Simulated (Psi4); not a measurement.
# CH6FNSn (SMILES [CH3][SnH]([NH2])[F]), step by step

Wanted: a geometry optimisation (singlet CH6FNSn, CAM-B3LYP/def2-SVPD), then the energy (doublet CH6FNSn+, UCAM-B3LYP/def2-SVPD), then a single-point energy (doublet CH6FNSn−, UCAM-B3LYP/def2-SVPD) of CH6FNSn. 

The calculation is run with Psi4 1.11.

**1. The structure to begin with**

The species is CH6FNSn (10 atoms), meant as a singlet with charge 0. SMILES: `[CH3][SnH]([NH2])[F]`. The shape is that of a PBE0-D4/def2-TZVP optimisation. This is one conformer, not always the lowest. The run starts from this shape.

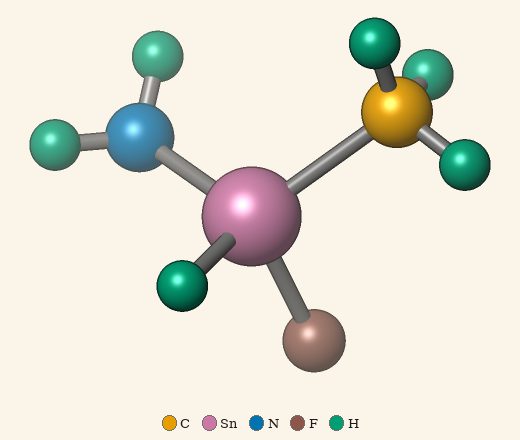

The structure, seen from a chosen angle (carbon amber, tin pink, nitrogen blue, fluorine brown, hydrogen teal).

**2. A structure relaxation at CAM-B3LYP/def2-SVPD (density fitting, core potential) (run 1)**

ch6fnsn.xyz reads:

```xyz
10
CH6FNSn
C     -1.023300     1.186900     0.305600
Sn    -0.012600    -0.424100    -0.632800
N      1.522200    -1.085200     0.465800
F     -1.308600    -1.855400    -0.593400
H     -1.191500     0.935400     1.352900
H     -0.432400     2.100700     0.242800
H     -1.985300     1.342500    -0.181300
H      0.413300    -0.329300    -2.280300
H      1.719700    -0.610700     1.333200
H      2.381600    -1.312000    -0.009700
```

run.py reads:

```python
import psi4

psi4.set_memory('1600 MB')
psi4.set_num_threads(1)
psi4.set_output_file('psi4.out', False)

with open('ch6fnsn.xyz') as f:
    atoms = ''.join(f.readlines()[2:])
mol = psi4.geometry('0 1\n' + atoms + 'symmetry c1')

psi4.set_options({
    'basis': 'def2-SVPD',
})

result = psi4.optimize("CAM-B3LYP")
print(f'CAM-B3LYP energy: {result:.10f} Eh')
print(mol.to_string(dtype='xyz', units='Angstrom'))
for k, v in sorted(psi4.core.scalar_variables().items()):
    print(f'{k:45s} {v:18.10f}')
```

The run is started by

```console
$ python run.py
```

psi4.out:

```text
Psi4 1.11 release

gradient() will perform analytic gradient computation.

   => Loading Basis Set <=

    Name: DEF2-SVPD
    Role: ORBITAL
    Keyword: BASIS

    !!!  WARNING: ECP capability is in beta. Please check occupations closely.  !!!

         ---------------------------------------------------------
                                   SCF
                              RKS Reference
                        1 Threads,   1525 MiB Core
         ---------------------------------------------------------

  ==> Geometry <==

    Molecular point group: c1
    Full point group: C1

    Geometry (in Angstrom), charge = 0, multiplicity = 1:

       Center              X                  Y                   Z               Mass
    ------------   -----------------  -----------------  -----------------  -----------------
         C           -0.927227150297     1.683594610818     0.753078628619    12.000000000000
         SN           0.083472849703     0.072594610818    -0.185321371381   119.902201630000
         N            1.618272849703    -0.588505389182     0.913278628619    14.003074004430
[... 6 lines of this table left out ...]
         H            2.477672849703    -0.815305389182     0.437778628619     1.007825032230

  Running in c1 symmetry.

  Rotational constants: A =      0.14763  B =      0.13634  C =      0.09094 [cm^-1]
  Rotational constants: A =   4425.86510  B =   4087.37324  C =   2726.27992 [MHz]
  Nuclear repulsion =  216.502207719869176

  Charge       = 0
  Multiplicity = 1
  Electrons    = 50
  Nalpha       = 25
  Nbeta        = 25

  ==> Algorithm <==

  SCF Algorithm Type is DF.
  DIIS enabled.
  MOM disabled.
  Fractional occupation disabled.
  Guess Type is SAD.
  Energy threshold   = 1.00e-08
  Density threshold  = 1.00e-08
  Integral threshold = 1.00e-12

  ==> Primary Basis <==

  Basis Set: DEF2-SVPD
    Blend: DEF2-SVPD
    Number of shells: 61
    Number of basis functions: 143
    Number of Cartesian functions: 152
    Spherical Harmonics?: true
    Max angular momentum: 2

  Core potential: DEF2-SVPD
    Number of shells: 4
    Number of ECP primitives: 18
    Number of ECP core electrons: 28
    Max angular momentum: 3

  ==> DFT Potential <==

   => LibXC <=

    Version 7.1.2

   => Composite Functional: CAM-B3LYP <=

    CAM-B3LYP Hyb-GGA Exchange-Correlation Functional

    Deriv               =              1
    GGA                 =           TRUE
    Meta                =          FALSE

    Exchange Hybrid     =           TRUE
    MP2 Hybrid          =          FALSE

   => Exchange Functionals <=

    0.3500         Becke 88 [omega = 0.3300]
    0.4600   Short-range recipe for B88 functional - erf [omega = 0.3300]

   => Exact (HF) Exchange <=

    0.4600            HF,LR [omega = 0.3300]
    0.1900               HF

   => Correlation Functionals <=

    0.1900   Vosko, Wilk & Nusair (VWN5)
    0.8100   Lee, Yang & Parr

   => LibXC Density Thresholds  <==

    XC_HYB_GGA_XC_CAM_B3LYP:  1.00E-14

   => Molecular Quadrature <=

    Radial Scheme          =       TREUTLER
    Pruning Scheme         =           NONE
    Nuclear Scheme         =       TREUTLER

    Blocking Scheme        =         OCTREE
    BS radius alpha        =              1
    Pruning alpha          =              1
    Radial Points          =             75
    Spherical Points       =            302
    Total Points           =         217246
    Total Blocks           =           1676
    Max Points             =            256
    Max Functions          =            142
    Weights Tolerance      =       1.00E-15

   => Loading Basis Set <=

    Name: (DEF2-SVPD AUX)
    Role: JKFIT
    Keyword: DF_BASIS_SCF

  ==> Integral Setup <==

  DFHelper Memory: AOs need 0.259 GiB; user supplied 0.391 GiB.
  SCF_SUBTYPE=INCORE selected. In-core MEM_DF algorithm will be used.
  Using in-core AOs.

  ==> MemDFJK: Density-Fitted J/K Matrices <==

    J tasked:                   Yes
    K tasked:                   Yes
    wK tasked:                  Yes
    Omega:                3.300E-01
    Memory [MiB]:               399
    Algorithm:                 Core
    Schwarz Cutoff:           1E-12
    Mask sparsity (%):       0.7727
    Fitting Condition:        1E-10

   => Auxiliary Basis Set <=

  Basis Set: (DEF2-SVPD AUX)
    Blend: DEF2-UNIVERSAL-JKFIT
    Number of shells: 157
    Number of basis functions: 555
    Number of Cartesian functions: 704
    Spherical Harmonics?: true
    Max angular momentum: 5

  Cached 100.0% of DFT collocation blocks in 0.727 [GiB].

[... 27 lines left out ...]
   @DF-RKS iter   7:  -410.41175067255921   -4.66533e-06   1.30401e-05 DIIS
[... 44 lines left out ...]
    One-Electron Energy =               -1076.2959118845562898
[... 150 lines left out ...]
	                                 ==> Convergence Check <==
[... 154 lines left out ...]
   @DF-RKS iter   3:  -410.41252705106643   -5.60344e-04   2.75750e-05 DIIS
[... 20 lines left out ...]
  @DF-RKS Final Energy:  -410.41253347827819
[... 26 lines left out ...]
 Dipole Z            :        -16.4649275           16.5452585            0.0803309
[... 211 lines left out ...]
   @DF-RKS iter   2:  -410.41270777825400    5.95208e-06   6.07958e-05 DIIS
[... 20 lines left out ...]
  @DF-RKS Final Energy:  -410.41274044348876
[... 26 lines left out ...]
 Dipole Z            :        -16.3973158           16.4905745            0.0932587
[... 193 lines left out ...]
   @DF-RKS iter   2:  -410.41245681751712    1.30092e-04   2.40234e-04 DIIS/ADIIS
[... 15 lines left out ...]
    Final Occupation by Irrep:
[... 31 lines left out ...]
 Dipole Y            :          0.8836876            0.4793479            1.3630355
[... 205 lines left out ...]
   @DF-RKS iter   1:  -410.40974842195646   -3.59964e-02   6.07498e-04 DIIS/ADIIS
[... 9 lines left out ...]
   @DF-RKS iter  11:  -410.41362887518085   -2.95586e-12   2.22994e-09 DIIS
[... 23 lines left out ...]
    Total Energy =                       -410.4136288751808479
[... 224 lines left out ...]
                           Total Energy        Delta E     RMS |[F,P]|
[... 10 lines left out ...]
   @DF-RKS iter   9:  -410.41438874516791   -6.56257e-10   4.89520e-08 DIIS
[... 23 lines left out ...]
    Empirical Dispersion Energy =           0.0000000000000000
[... 118 lines left out ...]
	  Convergence Criteria     1.00e-06 *    3.00e-04 *             o    1.20e-03 *             o
[... 98 lines left out ...]
   @DF-RKS iter   7:  -410.41479622810817   -5.45501e-08   5.01777e-07 DIIS
[... 23 lines left out ...]
    Two-Electron Energy =                 478.8206513981157855
[... 113 lines left out ...]
	Measures of convergence in internal coordinates in au.
[... 121 lines left out ...]
   @DF-RKS iter   5:  -410.41298346277432   -1.38113e-06   7.20142e-06 DIIS
[... 23 lines left out ...]
    One-Electron Energy =               -1066.8359268460092153
[... 54 lines left out ...]
	Measures of convergence in internal coordinates in au.
[... 115 lines left out ...]
   @DF-RKS iter   5:  -410.41524607268275   -3.28632e-07   2.93930e-06 DIIS
[... 23 lines left out ...]
    One-Electron Energy =               -1071.9607032005806104
[... 112 lines left out ...]
	                                 ==> Convergence Check <==
[... 104 lines left out ...]
   @DF-RKS iter   4:  -410.41524968216925   -2.65364e-08   7.26692e-07 DIIS
[... 23 lines left out ...]
    Two-Electron Energy =                 478.4997050181317491
[... 113 lines left out ...]
	Measures of convergence in internal coordinates in au.
[... 103 lines left out ...]
   @DF-RKS iter   5:  -410.41525368050941   -3.69232e-09   1.71233e-07 DIIS
[... 23 lines left out ...]
    DFT Exchange-Correlation Energy =     -31.2449427711665528
[... 117 lines left out ...]
	   Step    Total Energy     Delta E     Max Force     RMS Force      Max Disp      RMS Disp
[... 111 lines left out ...]
   @DF-RKS iter   6:  -410.41525645036415   -2.96609e-10   7.96148e-08 DIIS
[... 23 lines left out ...]
    Empirical Dispersion Energy =           0.0000000000000000
[... 118 lines left out ...]
	  Convergence Criteria     1.00e-06 *    3.00e-04 *             o    1.20e-03 *             o
[... 98 lines left out ...]
   @DF-RKS iter   7:  -410.41525687859479   -9.94760e-12   5.56805e-09 DIIS
[... 44 lines left out ...]
    Total Energy =                       -410.4152568785947892
[... 13 lines left out ...]
 L = 1.  Multiply by 2.5417464519 to convert [e a0] to [Debye]
 Dipole X            :          3.4640173           -2.9518132            0.5122042
 Dipole Y            :          0.3852046            0.5272815            0.9124861
 Dipole Z            :        -16.6255143           16.7622383            0.1367240
 Magnitude           :                                                    1.0553092

 ------------------------------------------------------------------------------------

	total time  =          7 seconds =       0.12 minutes

         ------------------------------------------------------------
                                   SCF GRAD
         ------------------------------------------------------------

  ==> Geometry <==

    Molecular point group: c1
    Full point group: C1

    Geometry (in Angstrom), charge = 0, multiplicity = 1:

       Center              X                  Y                   Z               Mass
    ------------   -----------------  -----------------  -----------------  -----------------
         C           -0.996581027653     1.653016016763     0.739100195575    12.000000000000
         SN           0.068529265329     0.069769767463    -0.192094482663   119.902201630000
         N            1.762993103749    -0.337794818140     0.824891891800    14.003074004430
[... 6 lines of this table left out ...]
         H            2.376777387789    -1.055790704304     0.457929421369     1.007825032230

  Nuclear repulsion =  214.331699335400032

   => Molecular Quadrature <=

    Radial Scheme          =       TREUTLER
    Pruning Scheme         =           NONE
    Nuclear Scheme         =       TREUTLER

    Blocking Scheme        =         OCTREE
    BS radius alpha        =              1
    Pruning alpha          =              1
    Radial Points          =             75
    Spherical Points       =            302
    Total Points           =         217208
    Total Blocks           =           1677
    Max Points             =            256
    Max Functions          =            142
    Weights Tolerance      =       1.00E-15

  -Total Gradient:
     Atom            X                  Y                   Z
    ------   -----------------  -----------------  -----------------
       1       -0.000021116806    -0.000005921802     0.000003481926
       2       -0.000019816357    -0.000032411316     0.000001938662
       3       -0.000023886372    -0.000014064555    -0.000043111874
[... 6 lines of this table left out ...]
      10        0.000007370505    -0.000019958663     0.000045950633

	total time  =          4 seconds =       0.07 minutes

    			-----------------------------------------

    			 OPTKING 3.0: for geometry optimizations

    			        with contributions from

    			-----------------------------------------

	                            ===> Fragment 1 <==

	 Z (Atomic Numbers)          Masses                          Geom
	       6.000000            12.000000         -1.88326520  3.12374755  1.39669695
	      50.000000            119.902202         0.12950154  0.13184575 -0.36300596
	       7.000000            14.003074          3.33157413 -0.63833969  1.55881976
[... 6 lines of this table left out ...]
	       1.000000             1.007825          4.49145832 -1.99515528  0.86536119

	 - Coordinate -           - BOHR/RAD -       - ANG/DEG -
	 R(1,2)           =         4.012388           2.123265
	 R(1,5)           =         2.072531           1.096736
	 R(1,6)           =         2.072389           1.096661
[... 35 lines of this table left out ...]
	 D(8,2,3,10)      =        -0.757071         -43.376965

	        --- Internal Coordinate Step in ANG or DEG, aJ/ANG or AJ/DEG ---
	-------------------------------------------------------------------------------
	           Coordinate      Previous         Force          Change          New
	           ----------      --------        ------          ------        ------
	               R(1,2)       2.12326        0.00003       -0.00000       2.12326
	               R(1,5)       1.09674        0.00013        0.00004       1.09678
	               R(1,6)       1.09666        0.00005        0.00001       1.09667
[... 35 lines of this table left out ...]
	          D(8,2,3,10)     -43.37697        0.00000        0.26919     -43.10778
	-------------------------------------------------------------------------------

	                                 ==> Convergence Check <==

	Measures of convergence in internal coordinates in au.

	Criteria marked as inactive (o), active & met (*), and active & unmet ( ).

	----------------------------------------------------------------------------------------------
	   Step    Total Energy     Delta E     Max Force     RMS Force      Max Disp      RMS Disp
	----------------------------------------------------------------------------------------------
	  Convergence Criteria     1.00e-06 *    3.00e-04 *             o    1.20e-03 *             o
	----------------------------------------------------------------------------------------------
	    16    -410.41525688   -4.28e-07 *    9.01e-05 *    3.14e-05 o    5.70e-03      3.12e-03 o  ~
	----------------------------------------------------------------------------------------------

Next Geometry in Ang
	Fragment 1 (Ang)

	    C  -0.9970714848   1.6534924784   0.7388929623
	   Sn   0.0684055119   0.0699572439  -0.1913870366
	    N   1.7635580434  -0.3369901336   0.8245445874
[... 6 lines of this table left out ...]
	    H   2.3776924092  -1.0533086410   0.4548087809

    Final optimized geometry and variables:
    Molecular point group: c1
    Full point group: C1

    Geometry (in Angstrom), charge = 0, multiplicity = 1:

    C           -0.996581027653     1.653016016763     0.739100195575
    SN           0.068529265329     0.069769767463    -0.192094482663
    N            1.762993103749    -0.337794818140     0.824891891800
[... 6 lines of this table left out ...]
    H            2.376777387789    -1.055790704304     0.457929421369

[set-up sections that repeat, and orbital energies of the middle runs, are left out above]
```

Standard output:

```text
Optimizer: Optimization complete!
CAM-B3LYP energy: -410.4152568786 Eh
10
0 1 CFH6NSn
C                    -0.996581027653     1.653016016763     0.739100195575
Sn                    0.068529265329     0.069769767463    -0.192094482663
N                     1.762993103749    -0.337794818140     0.824891891800
F                    -1.152321233754    -1.469906480927    -0.029985569966
H                    -1.176226102040     1.394770416029     1.789750741263
H                    -0.420720222502     2.585083651931     0.691144842353
H                    -1.962143057768     1.794305905709     0.239937802443
H                     0.424783186250     0.130717361480    -1.853890849197
H                     1.697278252154    -0.429370208584     1.832426862913
H                     2.376777387789    -1.055790704304     0.457929421369

CURRENT ENERGY                                   -410.4152568786
CURRENT REFERENCE ENERGY                         -410.4152568786
DD SOLVATION ENERGY                                 0.0000000000
DFT FUNCTIONAL TOTAL ENERGY                      -410.4152568786
DFT TOTAL ENERGY                                 -410.4152568786
DFT VV10 ENERGY                                     0.0000000000
DFT XC ENERGY                                     -31.2448324056
GRID ELECTRONS ALPHA                               25.0000458714
GRID ELECTRONS BETA                                25.0000458714
GRID ELECTRONS TOTAL                               50.0000917428
NUCLEAR REPULSION ENERGY                          214.3316993354
ONE-ELECTRON ENERGY                             -1071.9838350364
OPTIMIZATION ITERATIONS                            16.0000000000
PCM POLARIZATION ENERGY                             0.0000000000
PE ENERGY                                           0.0000000000
SCF ITERATION ENERGY                             -410.4152568786
SCF ITERATIONS                                      7.0000000000
SCF TOTAL ENERGY                                 -410.4152568786
TWO-ELECTRON ENERGY                               478.4817112281
XC GRID RADIAL POINTS                              75.0000000000
XC GRID SPHERICAL POINTS                          302.0000000000
XC GRID TOTAL POINTS                           217208.0000000000
```

Wall time 3.7 min (1 thread of Intel Xeon 6975P-C (Granite Rapids), shared host); peak memory 1.3 GiB.

Steps, from the record of the run:

```
step  energy from the first frame kept (eV)  largest force (eV/Å)
   0                                 0.0000                0.7655
   1                                -0.0213                0.3017
   2                                -0.0269                0.1738
   3                                -0.0332                0.1765
   4                                -0.0511                0.2578
   5                                -0.0717                0.4265
   6                                -0.0828                0.3411
   7                                -0.0335                1.0047
   8                                -0.0806                0.4680
   9                                -0.0800                0.3741
  10                                -0.0933                0.1245
  11                                -0.0951                0.0242
  12                                -0.0952                0.0069
  13                                -0.0953                0.0104
  14                                -0.0954                0.0049
  15                                -0.0954                0.0034
```

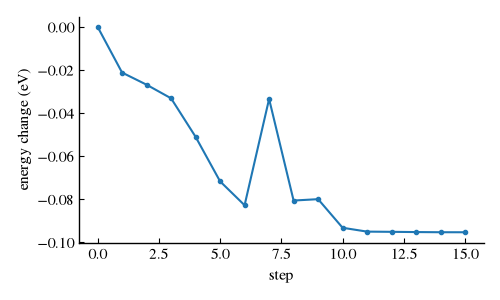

Energy along the run.

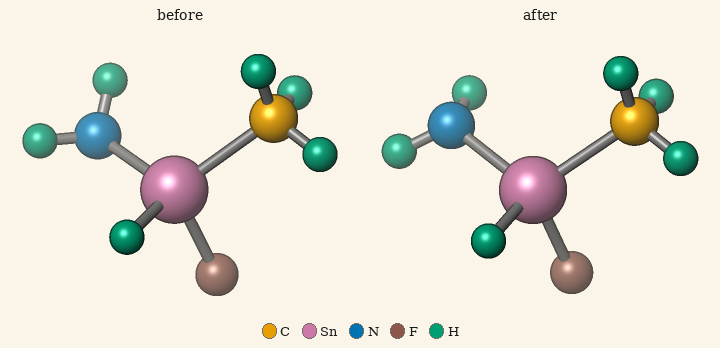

Before and after, at one scale.

After the run. Bond lengths: C1–Sn2 2.123 Å, Sn2–N3 2.018 Å, Sn2–F4 1.972 Å, C1–H5 1.097 Å, C1–H6 1.097 Å, C1–H7 1.096 Å, Sn2–H8 1.701 Å, N3–H9 1.014 Å, N3–H10 1.013 Å. Some angles: C1–Sn2–N3 110.5°, C1–Sn2–F4 103.6°, N3–Sn2–F4 108.7°, C1–Sn2–H8 120.5°, N3–Sn2–H8 108.9°, F4–Sn2–H8 103.8°, Sn2–C1–H5 109.1°, Sn2–C1–H6 110.6°, Sn2–C1–H7 109.8°, Sn2–N3–H9 117.7°.

(Part 1 of 2 ends here.)
